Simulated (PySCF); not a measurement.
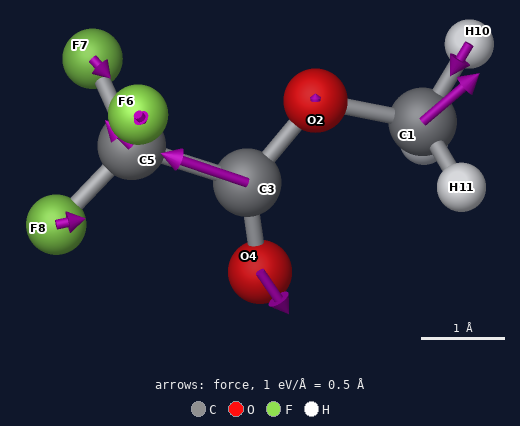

Starting geometry of C3H3F3O2 with the computed forces as purple arrows. A ball-and-stick model, seen at a tilt.

The start comes from GFN2-xTB. Its atoms were then displaced at random by about 0.01 Å.

These are results of PBE0-D3(BJ)/def2-TZVP geometry optimisation, gas phase in PySCF 2.14.0, density-fitted response routines, not measurements. 

What follows when this structure is relaxed?

It isn't relaxed: the largest force vector, on a C atom, is 2.34 eV/Å. The final displacements follow the starting forces only in part (cosine between the two patterns 0.34). The largest move after the best rigid fit is that of an F atom, 0.080 Å. Largest moves by element: F 0.080 Å, H 0.068 Å, O 0.047 Å, C 0.041 Å. Some distances before and after: C–H 1.118 → 1.086 Å, C–C 1.573 → 1.545 Å, C–O 1.409 → 1.430 Å, C–F 1.352 → 1.334 Å. Bond angles that change, for instance: O–C–O 130.6° → 127.1°, O–C–C 120.4° → 123.3°, C–C–F 112.9° → 110.4°. After 6 geometry steps the energy has fallen by 2.39 kcal/mol.

Run time: the PBE0-D3(BJ)/def2-TZVP geometry optimisation behind this (11 atoms in its input) took 7.1 min (wall time) on 2 threads of Intel Xeon at 2.5 GHz, with a peak memory of 1.3 GiB. The host was shared with other jobs.
